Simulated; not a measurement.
## Geometry relaxation of HfNH3Cl3F

The run: geometry relaxation of HfNH3Cl3F. Method and program: RKS PBE-D4/def2-SVP.

The input holds or restrains some coordinates. It belongs to a series of runs on one base structure; here: pulled along the bonds that form and break, towards end B. Figures and captions count atoms from 1; the log counts them from 0 in places.

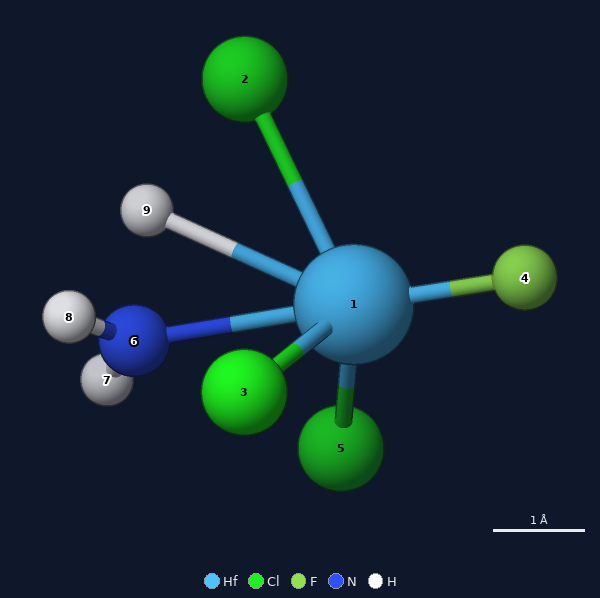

**Figure 1.** The structure as given in the input (ball-and-stick view, seen at a tilt; atoms are numbered from 1 in the order of the input). Sticks mark near contacts. Bond lengths as drawn: Cl–Hf 2.52 to 2.87 Å, F–Hf 1.98 Å, Hf–N 2.51 Å, H–Hf 2.61 Å and H–N 1.06 Å.

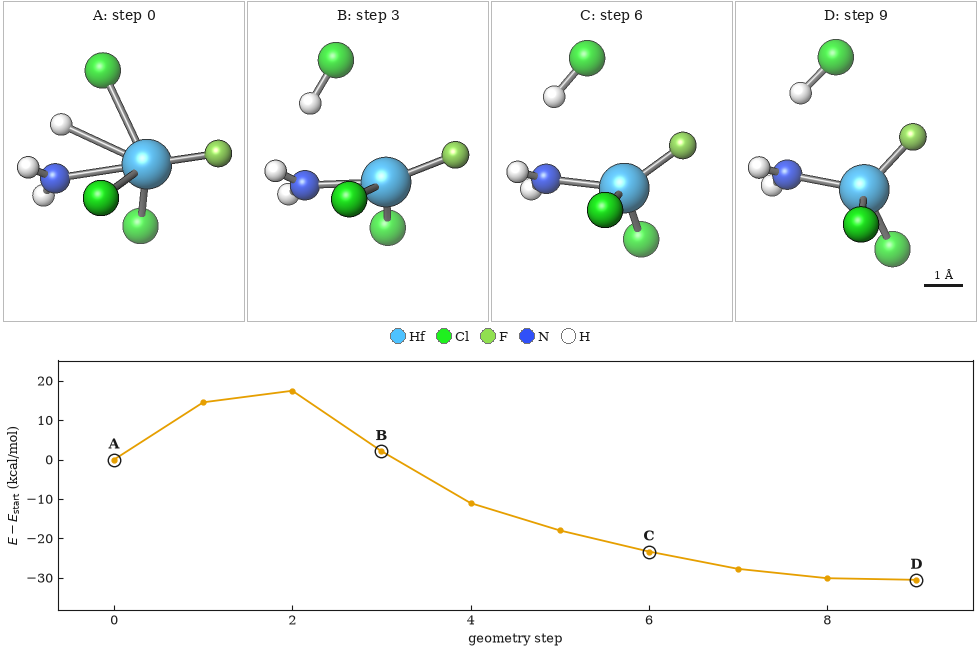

**Figure 2.** Frames of the restrained relaxation (ball-and-stick view, seen at a tilt) above the curves, on which the letters mark them (the first geometry is step 0 here and step 1 in the log).

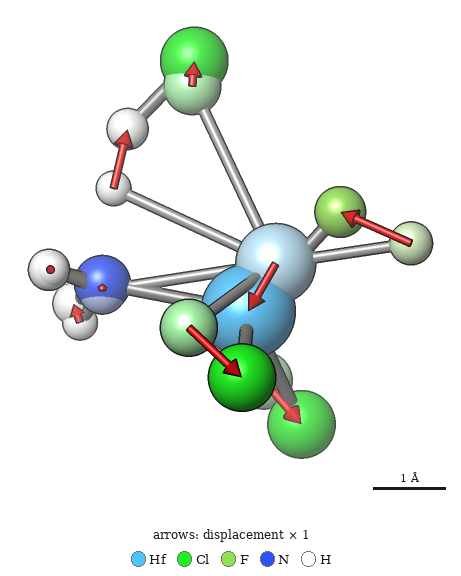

**Figure 3.** Start (faint) and end (solid) with the displacements as red arrows, at true length (ball-and-stick view, seen at a tilt). The two geometries are laid on each other by the best rigid fit. F4 moves most after the best rigid fit: 1.13 Å. Largest moves by element: F 1.13 Å, Cl 1.05 Å, H 0.88 Å, Hf 0.78 Å, N 0.10 Å. Among the contacts that change: Hf1–Cl2 2.870 → 3.727 Å, Hf1–H9 2.615 → 3.233 Å, Cl2–H9 1.817 → 1.342 Å, Hf1–N6 2.510 → 2.156 Å. New bonds form: Cl2–H9 (1.82 → 1.34 Å). Bonds break: Hf1–Cl2 (2.87 → 3.73 Å). Among the angles that change: F4–Hf1–N6 176.6° → 121.5°, Cl3–Hf1–N6 67.2° → 105.5°, Cl5–Hf1–N6 72.8° → 105.1°. The energy falls by 30.5 kcal/mol in 9 geometry steps. Largest force component: 3.7 eV/Å at the start, 1.3 eV/Å at the end. (Atoms are counted from 1 in the order of the input.)

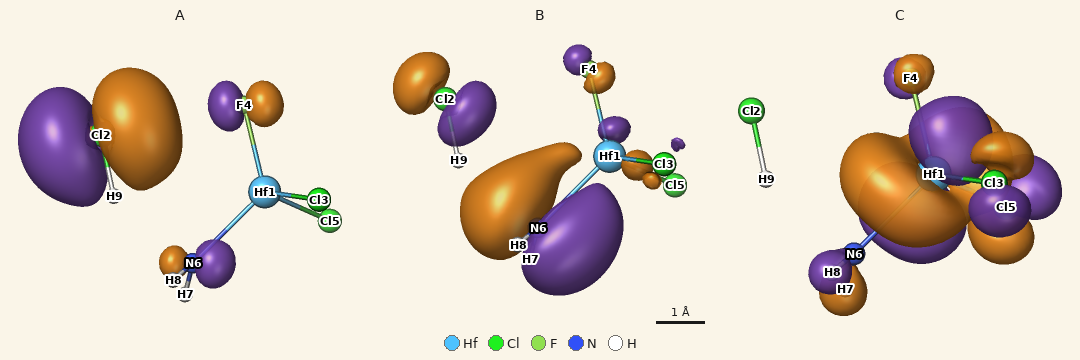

**Figure 4.** Three frontier orbitals at ±0.1 Å⁻³ᐟ² (orange and purple are the two phases). A is the HOMO−1 (−7.44 eV). B is the HOMO (−6.61 eV). C is the LUMO (−2.62 eV). By Hirshfeld shares it lies mainly on Hf1 (70 %) and Cl5 (10 %). The HOMO–LUMO gap is 3.99 eV between the orbital energies.

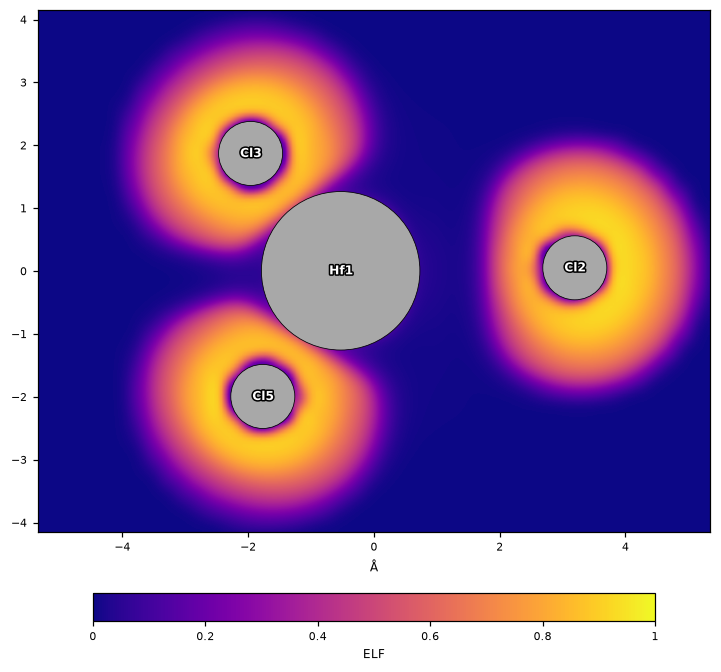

**Figure 5.** ELF on the plane of atoms Cl3, Hf1 and Cl5. Grey discs, where drawn, cover atomic cores. Atoms in the plane: Hf and Cl. Hf1···Cl2 (3.73 Å): the ELF is only about 0 between them; a non-bonded, intermolecular contact. Hf–Cl (2.35 Å): the ELF peaks at about 0.85 in the valence shell of Cl, 0.8 Å from its nucleus, and is about 0.35 at the midpoint.

The input and output of the run follow.

### Input file
```yaml
crystal:
  periodic: [false, false, false]
  atoms:
    - { symbol: Hf, position_ang: [0.0, 0.0, 0.0] }
    - { symbol: Cl, position_ang: [0.0, 0.0, 2.87] }
    - { symbol: Cl, position_ang: [2.3764, 0.0, -0.8392] }
    - { symbol: F, position_ang: [-0.9326, 1.6157, -0.6593] }
    - { symbol: Cl, position_ang: [-1.1869, -2.0563, -0.8392] }
    - { symbol: "N", position_ang: [1.31, -1.9893, 0.7915] }
    - { symbol: H, position_ang: [0.8709, -2.954, 0.7746] }
    - { symbol: H, position_ang: [2.3024, -1.8649, 1.1426] }
    - { symbol: H, position_ang: [0.8921, -1.3547, 2.0511] }
basis:
  gaussian: { orbitals: def2-SVP }
hamiltonian:
  xc: pbe
  dispersion: d4
relax:
  f_tol: 0.15
  max_steps: 25
  restrain:
    - { distance: [0, 5], at: 2.21, k: 30.0 }
    - { distance: [8, 1], at: 1.37, k: 30.0 }
    - { distance: [0, 1], at: 3.72, k: 30.0 }
    - { distance: [8, 5], at: 2.26, k: 30.0 }
output:
  orbitals: {}
```

Launch command:
```bash
dft run input.yaml --threads 4 --pin off --max-ram 5120MiB --backend cpu --events-out ev --progress --plain --runs-dir out
```

### Log
```
The last accepted step is kept in [file] (removed where the run ends without a failure and the disk answers)
Engine: dft, aarch64-unknown-linux-gnu
Functional definition: PBE
  parameter kappa = 0.804
  parameter beta = 0.06672455060314922
  exchange = pbe_x(kappa = kappa, mu = beta*pi^2/3)
  correlation = pbe_c(beta = beta)
1393 factors; their error is unknown
mean field evaluation 1: about -43091.9674 eV, gradient 7.1e1 eV
mean field evaluation 2: about -42867.0910 eV, gradient 2.8e2 eV
mean field evaluation 4: about -43098.5470 eV, gradient 4.3e1 eV
mean field evaluation 8: about -43102.8158 eV, gradient 3.1e-1 eV
mean field evaluation 16: about -43102.7047 eV, gradient 4.5e-3 eV
mean field -43102.70467259 eV, -1583.9951806550 hartree, gradient 3.6e-5 eV, S^2 0.000000; 0 other end points of the search recorded, 0 dependent functions left out
the calculation of the forces begins
reference -43102.70474857 eV, -1583.9951834472 hartree; 41, 41 occupied and 88, 88 virtual orbitals, 1393 factors
relax step   1: F+E_penalty+E_count = -43102.97025213 eV  Δ(F+E_penalty+E_count) = +0.000e0 eV  max|allowed force component| = 3.687e0 eV/Å  E_restraint = 24.52179337 eV  max|allowed force component, restraints' pulls added| = 2.375e1 eV/Å  Δτ_max = 0.0000 Å  (32 SCF iters, accepted)
  distance Hf 0 - N 5 = 2.5100 Å
  distance H 8 - Cl 1 = 1.8170 Å
  distance Hf 0 - Cl 1 = 2.8700 Å
  distance H 8 - N 5 = 1.4710 Å
these checks for a lower state are left out or cut short: starts, cluster_reference, orbital_swaps, neighbouring_geometries, increment
1393 factors; their error is unknown
mean field -43102.08000749 eV, -1583.9722246362 hartree, gradient 1.9e-5 eV, S^2 0.000000; 0 other end points of the search recorded, 0 dependent functions left out
[... from here on the field's lines of each further geometry are left out, up to the last ...]
relax step   2: F+E_penalty+E_count = -43102.34043110 eV  Δ(F+E_penalty+E_count) = +6.298e-1 eV  max|allowed force component| = 2.739e0 eV/Å  E_restraint = 10.28457544 eV  max|allowed force component, restraints' pulls added| = 1.625e1 eV/Å  Δτ_max = 0.1949 Å  (41 SCF iters, accepted)
relax step   3: F+E_penalty+E_count = -43102.21322575 eV  Δ(F+E_penalty+E_count) = +1.272e-1 eV  max|allowed force component| = 2.343e0 eV/Å  E_restraint = 2.66393323 eV  max|allowed force component, restraints' pulls added| = 7.606e0 eV/Å  Δτ_max = 0.1949 Å  (40 SCF iters, accepted)
relax step   4: F+E_penalty+E_count = -43102.87788196 eV  Δ(F+E_penalty+E_count) = -6.647e-1 eV  max|allowed force component| = 1.320e0 eV/Å  E_restraint = 0.09686839 eV  max|allowed force component, restraints' pulls added| = 1.935e0 eV/Å  Δτ_max = 0.1979 Å  (35 SCF iters, accepted)
relax step   5: F+E_penalty+E_count = -43103.44914882 eV  Δ(F+E_penalty+E_count) = -5.713e-1 eV  max|allowed force component| = 1.309e0 eV/Å  E_restraint = 0.04297023 eV  max|allowed force component, restraints' pulls added| = 5.792e-1 eV/Å  Δτ_max = 0.1974 Å  (36 SCF iters, accepted)
relax step   6: F+E_penalty+E_count = -43103.74961461 eV  Δ(F+E_penalty+E_count) = -3.005e-1 eV  max|allowed force component| = 1.316e0 eV/Å  E_restraint = 0.04452140 eV  max|allowed force component, restraints' pulls added| = 4.519e-1 eV/Å  Δτ_max = 0.1984 Å  (36 SCF iters, accepted)
relax step   7: F+E_penalty+E_count = -43103.98191049 eV  Δ(F+E_penalty+E_count) = -2.323e-1 eV  max|allowed force component| = 1.376e0 eV/Å  E_restraint = 0.04898278 eV  max|allowed force component, restraints' pulls added| = 3.650e-1 eV/Å  Δτ_max = 0.1917 Å  (37 SCF iters, accepted)
relax step   8: F+E_penalty+E_count = -43104.17255351 eV  Δ(F+E_penalty+E_count) = -1.906e-1 eV  max|allowed force component| = 1.398e0 eV/Å  E_restraint = 0.05509883 eV  max|allowed force component, restraints' pulls added| = 2.754e-1 eV/Å  Δτ_max = 0.1980 Å  (36 SCF iters, accepted)
relax step   9: F+E_penalty+E_count = -43104.27531085 eV  Δ(F+E_penalty+E_count) = -1.028e-1 eV  max|allowed force component| = 1.351e0 eV/Å  E_restraint = 0.05797093 eV  max|allowed force component, restraints' pulls added| = 1.819e-1 eV/Å  Δτ_max = 0.1950 Å  (37 SCF iters, accepted)
the calculation of the forces begins
reference -43104.05665781 eV, -1584.0448651956 hartree; 41, 41 occupied and 88, 88 virtual orbitals, 1393 factors
relax step  10: F+E_penalty+E_count = -43104.29311756 eV  Δ(F+E_penalty+E_count) = -1.781e-2 eV  max|allowed force component| = 1.262e0 eV/Å  E_restraint = 0.05787921 eV  max|allowed force component, restraints' pulls added| = 1.270e-1 eV/Å  Δτ_max = 0.1292 Å  (36 SCF iters, accepted)
  distance Hf 0 - N 5 = 2.1565 Å
  distance H 8 - Cl 1 = 1.3418 Å
  distance Hf 0 - Cl 1 = 3.7268 Å
  distance H 8 - N 5 = 2.2477 Å
1393 factors; their error is unknown
mean field -43104.05658102 eV, -1584.0448623735 hartree, gradient 1.4e-5 eV, S^2 0.000000; 1 other end points of the search recorded, 0 dependent functions left out
the calculation of the forces begins
reference -43104.05665781 eV, -1584.0448651956 hartree; 41, 41 occupied and 88, 88 virtual orbitals, 1393 factors
Total energy: -43104.29319435 eV, -1584.0535577531 hartree
Atom 0 at     0.358892    -0.515873    -0.441548 Å, force     0.717144    -1.126376     0.647035 eV/Å
Atom 1 at    -0.086258     0.114688     3.204494 Å, force     0.370501    -0.651212    -0.045513 eV/Å
Atom 2 at     2.097282     0.288949    -1.806691 Å, force    -0.072657    -0.030894     0.058910 eV/Å
Atom 3 at    -0.529908     1.027711     0.246530 Å, force     0.014081     0.008506    -0.017064 eV/Å
Atom 4 at    -1.197516    -1.737483    -1.710398 Å, force     0.044953     0.046606     0.058171 eV/Å
Atom 5 at     1.277776    -1.962260     0.867643 Å, force    -0.886106     1.262272    -0.682602 eV/Å
Atom 6 at     0.891116    -2.901051     1.025618 Å, force     0.058039     0.008465     0.003268 eV/Å
Atom 7 at     2.262226    -1.946344     1.153614 Å, force     0.052863    -0.041724     0.023590 eV/Å
Atom 8 at     0.558689    -0.971837     2.752836 Å, force    -0.298818     0.524356    -0.045794 eV/Å
Dipole moment:     0.325745    -0.535044     0.139805 e Å
```

### Trajectory as extended XYZ (Å, eV, eV/Å), 10 frames, from step=1 to step=10
```
9
Properties=species:S:1:pos:R:3:forces:R:3 step=1 energy=-43102.97025
Hf    0.0000    0.0000    0.0000    1.5905  -2.3454   0.4428
Cl    0.0000    0.0000    2.8700   -0.0991   0.2634  -1.9701
Cl    2.3764    0.0000   -0.8392   -1.7223   1.1137   0.0408
F    -0.9326    1.6157   -0.6593    0.7708  -1.3194   0.5752
Cl   -1.1869   -2.0563   -0.8392    0.3808   1.8907   0.3788
N     1.3100   -1.9893    0.7915   -1.4211   2.1283   3.6872
H     0.8709   -2.9540    0.7746    1.0095   0.9255   0.3880
H     2.3024   -1.8649    1.1426   -0.8726  -1.0031  -0.9785
H     0.8921   -1.3547    2.0511    0.3634  -1.6539  -2.5641
9
Properties=species:S:1:pos:R:3:forces:R:3 step=2 energy=-43102.34043
Hf    0.0540   -0.0800   -0.1631    1.3213  -1.9457   1.1433
Cl    0.0405   -0.0602    3.0085    0.3940  -0.5113  -1.7751
Cl    2.3623    0.0136   -0.8424   -0.8200   1.2240  -0.5253
F    -0.9209    1.5958   -0.6532    0.8496  -1.4409   0.4950
Cl   -1.1854   -2.0393   -0.8382   -0.0356   1.1895  -0.1465
N     1.3073   -1.9737    0.6889   -0.8777   1.2253   2.7393
H     0.8788   -2.9421    0.7759    0.8340   1.0601   0.2138
H     2.2846   -1.8733    1.1261   -1.3793  -0.7193  -1.0170
H     0.8110   -1.2444    2.1898   -0.2863  -0.0817  -1.1277
9
Properties=species:S:1:pos:R:3:forces:R:3 step=3 energy=-43102.21323
Hf    0.1069   -0.1585   -0.2807    0.7882  -1.1751   1.1567
Cl    0.0686   -0.1035    3.1232    0.6190  -0.8938  -1.3728
Cl    2.3610    0.0366   -0.8600    0.2129   1.3072  -0.9051
F    -0.9033    1.5662   -0.6446    0.9864  -1.6652   0.5586
Cl   -1.1921   -2.0285   -0.8480   -0.5119   0.3824  -0.5245
N     1.3069   -1.9670    0.5764   -0.3630   0.5741   2.3431
H     0.8885   -2.9244    0.7769    0.5272   1.1213  -0.0307
H     2.2544   -1.8807    1.1075   -1.6239  -0.3957  -1.2540
H     0.7414   -1.1438    2.3414   -0.6350   0.7448   0.0286
9
Properties=species:S:1:pos:R:3:forces:R:3 step=4 energy=-43102.87788
Hf    0.1832   -0.2641   -0.3847    0.4913  -0.7221   0.8949
Cl    0.0797   -0.1219    3.2620    0.1895  -0.2444  -0.5578
Cl    2.4110    0.1423   -0.9498    0.2973   0.8084  -0.7584
F    -0.8393    1.4586   -0.6038    0.7976  -1.3198   0.5184
Cl   -1.2496   -2.0313   -0.9130   -0.5032   0.0473  -0.6142
N     1.2685   -1.9453    0.5524   -0.3021   0.7688   1.3205
H     0.8931   -2.8890    0.7773   -0.0585   0.4796  -0.0595
H     2.2018   -1.8931    1.0406   -0.7090   0.0096  -0.7061
H     0.6839   -1.0596    2.5110   -0.2029   0.1726  -0.0377
9
Properties=species:S:1:pos:R:3:forces:R:3 step=5 energy=-43103.44915
Hf    0.2345   -0.3348   -0.4065    0.8886  -1.3086   0.6728
Cl    0.0506   -0.0678    3.2910    0.2228  -0.3450  -0.5207
Cl    2.4180    0.2743   -1.0964   -0.2594   0.1907  -0.4104
F    -0.7659    1.3413   -0.5019    0.2281  -0.3709   0.4714
Cl   -1.3151   -1.9994   -1.0466   -0.0303   0.2367  -0.4168
N     1.2485   -1.9460    0.6432   -0.1720   1.1144   0.4230
H     0.8774   -2.8892    0.8256   -0.1061   0.1661   0.0521
H     2.2341   -1.9318    0.9860   -0.5792   0.0583  -0.2649
H     0.6503   -1.0501    2.5977   -0.1925   0.2582  -0.0066
9
Properties=species:S:1:pos:R:3:forces:R:3 step=6 energy=-43103.74962
Hf    0.2701   -0.3915   -0.4406    0.8089  -1.1608   0.6788
Cl    0.0221   -0.0134    3.2585    0.3257  -0.5491  -0.5012
Cl    2.3937    0.3103   -1.2387   -0.3550   0.0009  -0.2988
F    -0.7244    1.2754   -0.3195    0.2294  -0.3731   0.4102
Cl   -1.3305   -1.9690   -1.1889    0.1508   0.2512  -0.3084
N     1.2561   -1.9515    0.6872   -0.3336   1.3159   0.0703
H     0.8683   -2.8817    0.8795   -0.0890   0.0131   0.0589
H     2.2432   -1.9352    1.0097   -0.4519   0.0313  -0.1653
H     0.6336   -1.0469    2.6448   -0.2853   0.4706   0.0555
9
Properties=species:S:1:pos:R:3:forces:R:3 step=7 energy=-43103.98191
Hf    0.2983   -0.4297   -0.4591    0.6970  -1.0620   0.8877
Cl   -0.0071    0.0364    3.2241    0.3973  -0.6870  -0.4137
Cl    2.3462    0.3136   -1.3750   -0.2392  -0.0280  -0.2699
F    -0.6830    1.2106   -0.1439    0.2268  -0.3650   0.2781
Cl   -1.3059   -1.9335   -1.3191    0.1317   0.1739  -0.2703
N     1.2555   -1.9476    0.7399   -0.5680   1.3765  -0.2531
H     0.8622   -2.8789    0.9093   -0.0434  -0.0237   0.0568
H     2.2474   -1.9382    1.0257   -0.2519   0.0057  -0.0590
H     0.6187   -1.0362    2.6903   -0.3503   0.6096   0.0435
9
Properties=species:S:1:pos:R:3:forces:R:3 step=8 energy=-43104.17255
Hf    0.3206   -0.4634   -0.4554    0.7107  -1.1196   0.8391
Cl   -0.0360    0.0804    3.2129    0.4064  -0.7089  -0.2824
Cl    2.2744    0.2998   -1.5358   -0.2176  -0.0431  -0.1495
F    -0.6325    1.1364    0.0326    0.1438  -0.2211   0.1531
Cl   -1.2650   -1.8810   -1.4761    0.1437   0.1650  -0.1405
N     1.2581   -1.9456    0.7967   -0.8542   1.3978  -0.5136
H     0.8645   -2.8817    0.9363    0.0142  -0.0477   0.0562
H     2.2515   -1.9403    1.0525   -0.0010  -0.0357   0.0313
H     0.5969   -1.0081    2.7284   -0.3460   0.6133   0.0063
9
Properties=species:S:1:pos:R:3:forces:R:3 step=9 energy=-43104.27531
Hf    0.3434   -0.4973   -0.4427    0.6941  -1.0458   0.7189
Cl   -0.0647    0.1173    3.2087    0.3819  -0.6826  -0.1303
Cl    2.1739    0.2911   -1.7027   -0.1819  -0.0592   0.0140
F    -0.5747    1.0659    0.1845    0.0984  -0.1541   0.0020
Cl   -1.2142   -1.8067   -1.6307    0.1139   0.1255   0.0086
N     1.2652   -1.9514    0.8535   -0.9987   1.3505  -0.7014
H     0.8748   -2.8924    0.9768    0.0579  -0.0380   0.0451
H     2.2604   -1.9510    1.0891    0.1383  -0.0586   0.0750
H     0.5680   -0.9790    2.7556   -0.3039   0.5621  -0.0318
9
Properties=species:S:1:pos:R:3:forces:R:3 step=10 energy=-43104.29312
Hf    0.3589   -0.5159   -0.4415    0.7171  -1.1264   0.6470
Cl   -0.0863    0.1147    3.2045    0.3705  -0.6512  -0.0455
Cl    2.0973    0.2889   -1.8067   -0.0727  -0.0309   0.0589
F    -0.5299    1.0277    0.2465    0.0141   0.0085  -0.0171
Cl   -1.1975   -1.7375   -1.7104    0.0450   0.0466   0.0582
N     1.2778   -1.9623    0.8676   -0.8861   1.2623  -0.6826
H     0.8911   -2.9011    1.0256    0.0580   0.0085   0.0033
H     2.2622   -1.9463    1.1536    0.0529  -0.0417   0.0236
H     0.5587   -0.9718    2.7528   -0.2988   0.5244  -0.0458
```

### Results in brief

| quantity | value |
| --- | --- |
| outcome | converged under the restraints of the input |
| total energy | −43104.2932 eV |
| mean-field energy | −43104.0567 eV |
| largest force (length of the vector) at the end, held atoms and coordinates included | 1.687 eV/Å |
| hardware | 4 threads of Arm Neoverse V1, 24 GiB of memory available, shared host |
| wall time | 23 s (CPU time 88 s) |
| peak memory | 0.2 GiB |
